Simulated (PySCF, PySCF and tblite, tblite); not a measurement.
**4-formylbenzonitrile (C8H5NO): conformers and averaged spectra**

Aim: find the conformers of 4-formylbenzonitrile (C8H5NO) (`N#Cc1ccc(C=O)cc1`), weigh them, and average their properties.

Computed with tblite 0.8.0 (tight binding) and PySCF 2.14.0 (DFT, with response routines of our own); each step states its level. Atoms count from 0 throughout.

### 1 The molecule as given

15 atoms, charge 0, multiplicity 1; geometry from: MMFF94s geometry.

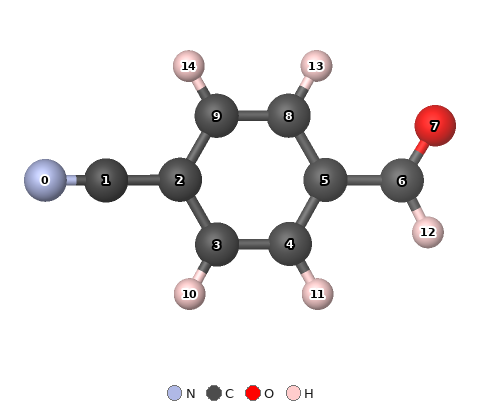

The starting geometry (nitrogen light blue, carbon dark grey, oxygen red, hydrogen pink), atoms numbered.

### 2 GFN2-xTB relaxation, conformer 1

What the job is given:

```
{"job": {"xc": "GFN2-xTB", "basis": "xTB", "kind": "relax"}, "charge": 0, "multiplicity": 1}
N      4.117100    -0.476800    -0.675400
C      2.965600    -0.342400    -0.496700
C      1.573400    -0.187200    -0.253800
C      0.953000     1.063000    -0.500600
C     -0.418300     1.217300    -0.261700
C     -1.181200     0.138100     0.187100
C     -2.623000     0.318700     0.420200
O     -3.325600    -0.594300     0.829600
C     -0.567700    -1.103600     0.427200
C      0.793300    -1.261900     0.206800
H      1.539400     1.897600    -0.851300
H     -0.880100     2.183700    -0.454400
H     -3.044000     1.317900     0.228900
H     -1.161700    -1.941400     0.780900
H      1.255300    -2.220700     0.391300
```

Run with:

```console
> OMP_NUM_THREADS=1 python ens_run.py task.json out
```

This one command runs the whole study; its stages follow in the order run.

Standard output:

```text
step      E/eV     max force
  0    -723.41912    3.192
  1    -723.21865   10.014
  2    -723.49180    1.306
  3    -723.49833    1.396
  4    -723.51600    0.274
  5    -723.52287    0.251
  6    -723.52708    0.231
  7    -723.52855    0.104
  8    -723.52950    0.088
  9    -723.53049    0.127
 10    -723.53113    0.091
 11    -723.53142    0.036
 12    -723.53142    0.036
 13    -723.53150    0.038
 14    -723.53162    0.054
 15    -723.53164    0.085
 16    -723.53169    0.050
 17    -723.53173    0.019
 18    -723.53176    0.022
 19    -723.53179    0.021
 20    -723.53181    0.016
 21    -723.53183    0.018
 22    -723.53184    0.015
 23    -723.53186    0.015
 24    -723.53188    0.012
 25    -723.53189    0.009
 26    -723.53190    0.010
 27    -723.53190    0.012
 28    -723.53191    0.010
 29    -723.53192    0.005
 30    -723.53192    0.003
```

Hardware: 1 thread of Arm Neoverse N1, shared host.

Gain 0.113 eV; displacement 0.03 Å root mean square.

### 3 DFT optimisation, start 1: PBE0-D3(BJ)/def2-SVP

What the job is given:

```
{"job": {"kind": "geom", "xc": "PBE0", "basis": "def2-SVP", "d3": "d3bj", "grid": 1, "maxiter": 40}, "charge": 0, "multiplicity": 1}
N      4.061411    -0.467136    -0.669840
C      2.937986    -0.337548    -0.485273
C      1.550314    -0.178680    -0.256795
C      0.946782     1.058837    -0.492862
C     -0.405653     1.211082    -0.268991
C     -1.166868     0.135868     0.190408
C     -2.610056     0.291008     0.431756
O     -3.249143    -0.343814     1.228911
C     -0.556088    -1.098350     0.423723
C      0.794649    -1.260207     0.202894
H      1.545588     1.884154    -0.848350
H     -0.880329     2.164771    -0.449071
H     -3.085958     1.067127    -0.199940
H     -1.165652    -1.915824     0.778839
H      1.275777    -2.210445     0.380373
```

Standard output:

```text
step      E/eV     max force
  0    -11891.28676   1.7667
  1    -11891.36382   0.7217
  2    -11891.38072   1.2332
  3    -11891.33147   1.9026
  4    -11891.39772   0.5983
  5    -11891.40468   0.3492
  6    -11891.41100   0.2962
  7    -11891.41599   0.4188
  8    -11891.41807   0.1275
  9    -11891.41825   0.3969
 10    -11891.41926   0.0483
 11    -11891.41936   0.0139
```

Run time: 4.1 min. Hardware: 1 thread of Arm Neoverse N1, shared host; peak memory 0.65 GiB.

The energy fell by 0.133 eV, and the atoms moved 0.17 Å (root mean square).

### 4 Shieldings, conformer 1: WP04/pcSseg-1 in chloroform

What the job is given:

```
{"job": {"xc": "WP04", "basis": "pcSseg-1", "solvent": "chloroform", "kind": "nmr", "pop": true}, "charge": 0, "multiplicity": 1}
N      4.098851    -0.471649    -0.678751
C      2.962371    -0.341185    -0.491538
C      1.558016    -0.179827    -0.260076
C      0.942986     1.049353    -0.540087
C     -0.419331     1.198264    -0.312660
C     -1.170826     0.132600     0.190379
C     -2.624873     0.297818     0.432945
O     -3.341551    -0.568746     0.862005
C     -0.553691    -1.093210     0.468886
C      0.804730    -1.253680     0.246579
H      1.539267     1.874606    -0.932463
H     -0.909189     2.152337    -0.526924
H     -3.025054     1.314133     0.185974
H     -1.167662    -1.906700     0.861722
H      1.298715    -2.203269     0.459790
```

Standard output:

```text
coarse grid: 13936 points
cycle   1  E = -447.4371116405  dE =  1.658e+00  |g| = 1.161e+00  |ddm| = 4.174e+00
cycle   2  E = -446.3933691933  dE =  1.044e+00  |g| = 2.462e+00  |ddm| = 4.172e+00
cycle   3  E = -447.6708330647  dE = -1.277e+00  |g| = 3.155e-01  |ddm| = 3.476e+00
cycle   4  E = -447.6912245922  dE = -2.039e-02  |g| = 1.495e-01  |ddm| = 4.119e-01
cycle   5  E = -447.6943204738  dE = -3.096e-03  |g| = 1.057e-01  |ddm| = 1.815e-01
cycle   6  E = -447.6965248880  dE = -2.204e-03  |g| = 1.858e-02  |ddm| = 8.099e-02
cycle   7  E = -447.6966008337  dE = -7.595e-05  |g| = 5.809e-03  |ddm| = 2.123e-02
cycle   8  E = -447.6966083262  dE = -7.493e-06  |g| = 2.258e-03  |ddm| = 6.697e-03
final grid: 138728 points
cycle   9  E = -447.8007097431  dE = -4.291e-05  |g| = 1.041e-02  |ddm| = 6.606e-02
cycle  10  E = -447.8006507862  dE =  5.896e-05  |g| = 1.981e-02  |ddm| = 2.795e-02
cycle  11  E = -447.8007333047  dE = -8.252e-05  |g| = 3.276e-03  |ddm| = 1.919e-02
cycle  12  E = -447.8007353126  dE = -2.008e-06  |g| = 7.311e-04  |ddm| = 2.974e-03
cycle  13  E = -447.8007354161  dE = -1.035e-07  |g| = 3.169e-04  |ddm| = 7.069e-04
cycle  14  E = -447.8007354346  dE = -1.851e-08  |g| = 1.420e-04  |ddm| = 3.274e-04
cycle  15  E = -447.8007354385  dE = -3.901e-09  |g| = 4.830e-05  |ddm| = 1.334e-04
cycle  16  E = -447.8007354391  dE = -6.062e-10  |g| = 9.410e-06  |ddm| = 5.100e-05
converged SCF energy = -447.8007354391

GIAO shielding tensors (ppm)
atom      isotropic    diamagn.    paramagn.     s11        s22        s33       span
  0 N      -48.530     340.885    -389.416   -198.125   -180.102    232.636    430.761
  1 C       49.723     259.487    -209.763    -75.756    -62.328    287.253    363.009
  2 C       50.462     257.856    -207.394    -54.588     55.680    150.292    204.880
  3 C       31.107     250.197    -219.090    -76.858      9.743    160.436    237.294
  4 C       32.343     252.585    -220.241    -68.551      1.637    163.944    232.495
  5 C       29.810     261.690    -231.880    -61.470     -1.757    152.658    214.128
  6 C      -23.038     243.937    -266.975   -109.300    -33.440     73.627    182.927
  7 O     -285.122     400.861    -685.983   -843.667   -384.173    372.474   1216.140
  8 C       38.465     251.793    -213.328    -66.114      8.446    173.063    239.177
  9 C       31.775     250.453    -218.677    -73.914      9.027    160.213    234.126
 10 H       23.658      30.182      -6.525     20.261     22.906     27.806      7.545
 11 H       23.708      31.716      -8.008     20.881     23.725     26.518      5.636
 12 H       21.932      26.780      -4.848     19.277     22.277     24.241      4.963
 13 H       23.319      31.998      -8.678     19.246     23.615     27.098      7.853
 14 H       23.710      30.294      -6.585     20.053     23.204     27.872      7.819
```

It took 60 s on 1 thread of Arm Neoverse N1, shared host; peak memory 1.1 GiB.

In short: HOMO -9.10 eV, LUMO -4.73 eV; dipole 3.27 D.

Orbitals, density, ELF and potential are computed afterwards from the orbital file.

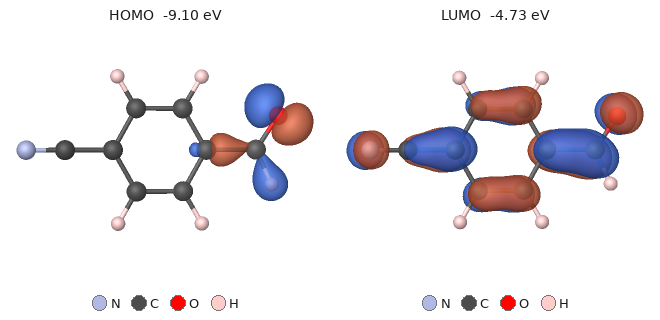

Frontier orbitals at WP04/pcSseg-1; each surface holds 70 % of the orbital's density, blue and red mark the sign.

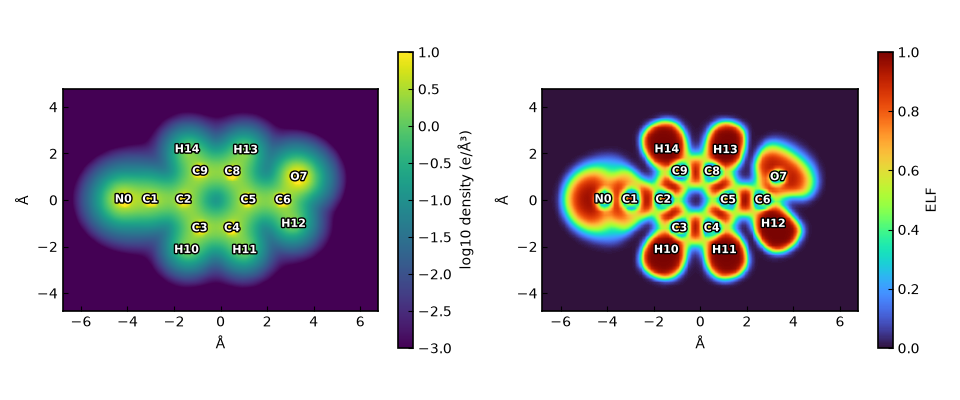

Density (left) and ELF (right) in a plane through or near 15 of the atoms.

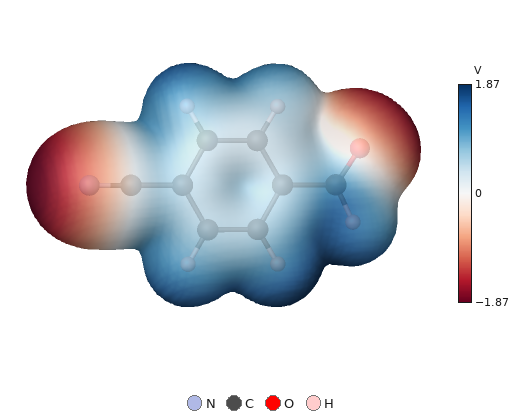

The potential that a unit positive charge feels on the 0.002 e/bohr³ surface, from -1.87 V near N0 to 1.87 V near H11.

### 5 Single-point energy, conformer 1: PBE0/def2-SVPD in chloroform

Changed since step 4:

```diff
@@ -1,2 +1,2 @@
-{"job": {"xc": "WP04", "basis": "pcSseg-1", "solvent": "chloroform", "kind": "nmr", "pop": true}, "charge": 0, "multiplicity": 1}
+{"job": {"xc": "PBE0", "basis": "def2-SVPD", "solvent": "chloroform", "kind": "sp"}, "charge": 0, "multiplicity": 1}
 N      4.098851    -0.471649    -0.678751
```

Standard output:

```text
coarse grid: 13936 points
cycle   1  E = -436.8203322738  dE =  1.716e+00  |g| = 7.676e-01  |ddm| = 1.469e+01
cycle   2  E = -436.4062929821  dE =  4.140e-01  |g| = 1.618e+00  |ddm| = 5.513e+00
cycle   3  E = -436.9453690047  dE = -5.391e-01  |g| = 9.040e-02  |ddm| = 3.927e+00
cycle   4  E = -436.9465145745  dE = -1.146e-03  |g| = 6.768e-02  |ddm| = 6.169e-01
cycle   5  E = -436.9475065245  dE = -9.919e-04  |g| = 2.717e-02  |ddm| = 1.748e-01
cycle   6  E = -436.9476536404  dE = -1.471e-04  |g| = 6.246e-03  |ddm| = 6.296e-02
cycle   7  E = -436.9476621357  dE = -8.495e-06  |g| = 2.102e-03  |ddm| = 1.946e-02
final grid: 138728 points
cycle   8  E = -437.0160467635  dE = -1.739e-05  |g| = 1.184e-02  |ddm| = 3.448e-01
cycle   9  E = -437.0159719309  dE =  7.483e-05  |g| = 2.269e-02  |ddm| = 9.802e-02
cycle  10  E = -437.0160765790  dE = -1.046e-04  |g| = 1.787e-03  |ddm| = 4.960e-02
cycle  11  E = -437.0160773453  dE = -7.663e-07  |g| = 4.524e-04  |ddm| = 6.840e-03
cycle  12  E = -437.0160773850  dE = -3.970e-08  |g| = 2.057e-04  |ddm| = 1.207e-03
cycle  13  E = -437.0160773934  dE = -8.439e-09  |g| = 5.543e-05  |ddm| = 4.830e-04
cycle  14  E = -437.0160773942  dE = -7.090e-10  |g| = 1.155e-05  |ddm| = 2.305e-04
converged SCF energy = -437.0160773942
```

Wall time 32 s (1 thread of Arm Neoverse N1, shared host); peak memory 0.97 GiB.

This run: HOMO -8.02 eV, LUMO -2.70 eV; dipole 3.24 D.

### 6 Couplings, conformer 1: B3LYP/pcSseg-1+pcJ-1

Changed since step 5:

```diff
@@ -1,2 +1,2 @@
-{"job": {"xc": "PBE0", "basis": "def2-SVPD", "solvent": "chloroform", "kind": "sp"}, "charge": 0, "multiplicity": 1}
+{"job": {"xc": "B3LYP", "basis": {"default": "pcSseg-1", "H": "pcJ-1"}, "nuclei": ["H", "F", "P", "Si", "B"], "kind": "j"}, "charge": 0, "multiplicity": 1}
 N      4.098851    -0.471649    -0.678751
```

Standard output:

```text
coarse grid: 13936 points
cycle   1  E = -437.5245396998  dE =  1.746e+00  |g| = 8.965e-01  |ddm| = 4.043e+00
cycle   2  E = -436.7518156808  dE =  7.727e-01  |g| = 2.114e+00  |ddm| = 4.027e+00
cycle   3  E = -437.6853714647  dE = -9.336e-01  |g| = 1.611e-01  |ddm| = 3.241e+00
cycle   4  E = -437.6895831442  dE = -4.212e-03  |g| = 1.059e-01  |ddm| = 2.489e-01
cycle   5  E = -437.6919028838  dE = -2.320e-03  |g| = 5.154e-02  |ddm| = 1.248e-01
cycle   6  E = -437.6924287817  dE = -5.259e-04  |g| = 1.215e-02  |ddm| = 4.824e-02
cycle   7  E = -437.6924571035  dE = -2.832e-05  |g| = 4.633e-03  |ddm| = 1.305e-02
cycle   8  E = -437.6924618774  dE = -4.774e-06  |g| = 1.635e-03  |ddm| = 5.862e-03
final grid: 138728 points
cycle   9  E = -437.7831083096  dE = -3.165e-05  |g| = 6.914e-03  |ddm| = 3.668e-02
cycle  10  E = -437.7830857113  dE =  2.260e-05  |g| = 1.226e-02  |ddm| = 1.839e-02
cycle  11  E = -437.7831189290  dE = -3.322e-05  |g| = 2.449e-03  |ddm| = 1.367e-02
cycle  12  E = -437.7831200543  dE = -1.125e-06  |g| = 5.396e-04  |ddm| = 2.390e-03
cycle  13  E = -437.7831201070  dE = -5.268e-08  |g| = 2.498e-04  |ddm| = 5.887e-04
cycle  14  E = -437.7831201195  dE = -1.253e-08  |g| = 9.212e-05  |ddm| = 2.645e-04
cycle  15  E = -437.7831201211  dE = -1.620e-09  |g| = 3.244e-05  |ddm| = 9.634e-05
cycle  16  E = -437.7831201214  dE = -2.606e-10  |g| = 7.884e-06  |ddm| = 3.918e-05
converged SCF energy = -437.7831201214

Indirect spin-spin couplings (Hz)
  i      j    bonds     total        FC       PSO       DSO        SD
 10 H   11 H    3      8.828     9.017     0.097    -0.286         -
 10 H   13 H    5      0.472     0.768     1.460    -1.756         -
 10 H   14 H    4      1.203     1.510     1.540    -1.847         -
 11 H   12 H    4      0.243    -0.096    -1.545     1.883         -
 11 H   13 H    4      1.180     1.504     1.522    -1.845         -
 11 H   14 H    5      0.404     0.707     1.472    -1.775         -
 12 H   13 H    4     -0.343    -0.050     1.454    -1.747         -
 12 H   14 H    5      0.803     1.011     1.081    -1.289         -
 13 H   14 H    3      9.149     9.322     0.115    -0.289         -
```

It took 53 s on 1 thread of Arm Neoverse N1, shared host; peak memory 1.1 GiB.

Key values: HOMO -7.83 eV, LUMO -2.96 eV; dipole 2.52 D.

### 7 Averages: properties at WP04/pcSseg-1 in chloroform

What the job is given:

```
{"job": {"study": "conf", "smiles": "N#Cc1ccc(C=O)cc1", "search": {"seed": 3225, "n_embed": 90, "ff_keep": 14, "window": 3.0, "nmax": 8, "temps": [150, 200, 250, 298.15, 400], "t_ref": 298.15, "order": 0.002, "geom": true}, "level": {"nmr": {"xc": "WP04", "basis": "pcSseg-1", "solvent": "chloroform"}, "sp": {"xc": "PBE0", "basis": "def2-SVPD", "solvent": "chloroform"}, "j": {"xc": "B3LYP", "basis": {"default": "pcSseg-1", "H": "pcJ-1"}, "nuclei": ["H", "F", "P", "Si", "B"], "top": 4}}, "kind": "conf"}, "charge": 0, "multiplicity": 1}
N      4.098851    -0.471649    -0.678751
C      2.962371    -0.341185    -0.491538
C      1.558016    -0.179827    -0.260076
C      0.942986     1.049353    -0.540087
C     -0.419331     1.198264    -0.312660
C     -1.170826     0.132600     0.190379
C     -2.624873     0.297818     0.432945
O     -3.341551    -0.568746     0.862005
C     -0.553691    -1.093210     0.468886
C      0.804730    -1.253680     0.246579
H      1.539267     1.874606    -0.932463
H     -0.909189     2.152337    -0.526924
H     -3.025054     1.314133     0.185974
H     -1.167662    -1.906700     0.861722
H      1.298715    -2.203269     0.459790
```

Standard output:

```text
conformer  sym    E(xTB)   E(DFT)   G(298.15 K)  weight  dipole/D
    1     Cs      0.000    0.000    0.000   1.0000    3.242

mean shielding (ppm) by class
class atoms           150 K      200 K      250 K   298.15 K      400 K
  0 N  0             -48.53     -48.53     -48.53     -48.53     -48.53
  1 C  1             49.723     49.723     49.723     49.723     49.723
  2 C  2             50.462     50.462     50.462     50.462     50.462
  3 C  3,9           31.441     31.441     31.441     31.441     31.441
  4 C  4,8           35.404     35.404     35.404     35.404     35.404
  5 C  5              29.81      29.81      29.81      29.81      29.81
  6 C  6            -23.038    -23.038    -23.038    -23.038    -23.038
  7 O  7           -285.122   -285.122   -285.122   -285.122   -285.122
  8 H  10,14         23.684     23.684     23.684     23.684     23.684
  9 H  11,13         23.514     23.514     23.514     23.514     23.514
 10 H  12            21.931     21.931     21.931     21.931     21.931
```

It took 2.4 min on 1 thread of Arm Neoverse N1, shared host. This counts the runs that the step sums up.

The search (ETKDG and KDG, MMFF94s, GFN2-xTB) embedded 90 structures, kept 1 distinct ones after the force field and 1 after xTB; 1 was carried on (window 3.0 kcal/mol at the search's own energies). Energies: PBE0/def2-SVPD in chloroform with D3(BJ).

The conformers at 298 K:

| no. | group | mirror pair | ΔE xTB | ΔE DFT | ΔG | weight (%) | μ (D) | C4–C5–C6–O7 (°) | A, B, C (GHz) |
| --- | --- | --- | --- | --- | --- | --- | --- | --- | --- |
| 1 | Cs | no | 0.00 | 0.00 | 0.00 | 100.0 | 3.24 | 180 | 5.04, 0.71, 0.62 |

Energies in kcal/mol. ΔG holds xTB vibrations and rotation, symmetry numbers and mirror pairs.

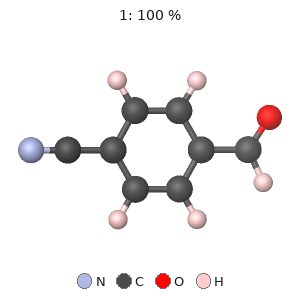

The one conformer.

Shifts against references run at the same level (13C TMS 173.1, 1H TMS 31.55, 15N NH3 249.6, 17O H2O 324.9 ppm of shielding), by class of atoms, at 298 K:

| atoms | environment | average |
| --- | --- | --- |
| C6 | aldehyde carbonyl carbon | 196.2 |
| C5 | substituted aromatic carbon | 143.3 |
| C3, C9 | aromatic CH | 141.7 |
| C4, C8 | aromatic CH | 137.7 |
| C1 | nitrile carbon | 123.4 |
| C2 | substituted aromatic carbon | 122.7 |
| H12 | hydrogen on an aldehyde carbonyl carbon | 9.62 |
| H11, H13 | hydrogen on an aromatic CH | 8.03 |
| H10, H14 | hydrogen on an aromatic CH | 7.86 |
| N0 | nitrile nitrogen | 298.2 |
| O7 | aldehyde oxygen | 610.0 |

Couplings (Hz, B3LYP/pcSseg-1+pcJ-1; one pair named for each class), from conformers that hold 100 % of the weight:

| pair | bonds | average |
| --- | --- | --- |
| H10–H11 | 3 | 9.0 |
| H10–H14 | 4 | 1.2 |
| H11–H13 | 4 | 1.2 |

Effective distances for nuclear Overhauser effects, ⟨r⁻⁶⟩^(−1/6) over all pairs of two classes (Å): H11···H12 2.65; H10···H11 2.81.

### 8 Summary of results

```
                                         quantity                                                 value
                                       conformers  1; the first in weight is no. 1 (Cs), 100 % at 298 K
                          root-mean-square dipole                                                3.24 D
averaged 13C shifts (WP04/pcSseg-1 in chloroform)          196.2, 143.3, 141.7, 137.7, 123.4, 122.7 ppm
 averaged 1H shifts (WP04/pcSseg-1 in chloroform)                                  9.62, 8.03, 7.86 ppm
```

The search found one conformer in the window, so the averages are its own values.
